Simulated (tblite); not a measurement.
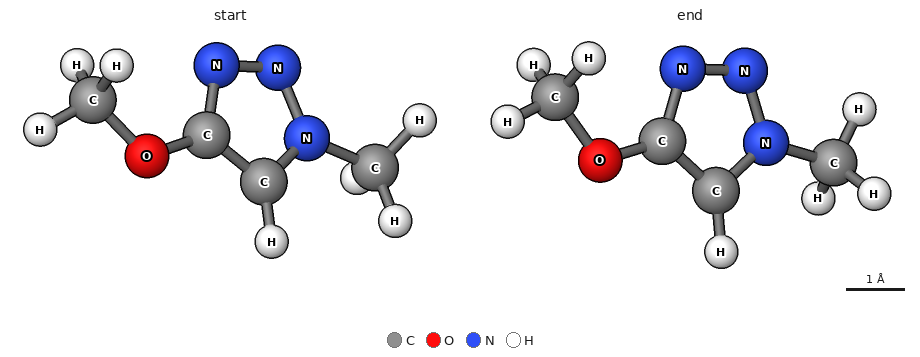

The structure of C4H7N3O before (left) and after (right) a relaxation, at one scale.

A ball-and-stick model, seen at a tilt.

Method: tblite 0.8.0, GFN2-xTB geometry optimisation, gas phase. 

Describe what moved and what it gained.

Answer. Over 90 geometry steps the energy falls by 37.6 kJ/mol. The largest move after the best rigid fit is that of an H atom, 0.61 Å. By element the largest moves are H 0.61 Å, N 0.38 Å, C 0.23 Å, O 0.20 Å. Among the contacts that change: C–O 1.410 → 1.342 Å, C–H 1.132 → 1.088 Å, N–N 1.322 → 1.287 Å, C–N 1.465 → 1.432 Å. Among the angles between lasting bonds that change: C–C–H 124.9° → 132.5°, N–C–H 129.2° → 124.0°, C–N–C 123.0° → 128.1°. Among other motions, torsion angles change about C–N by about 40°, C–O by about 20°. The run took 0.74 s on 1 thread of Arm Neoverse N1, with other jobs on the host.
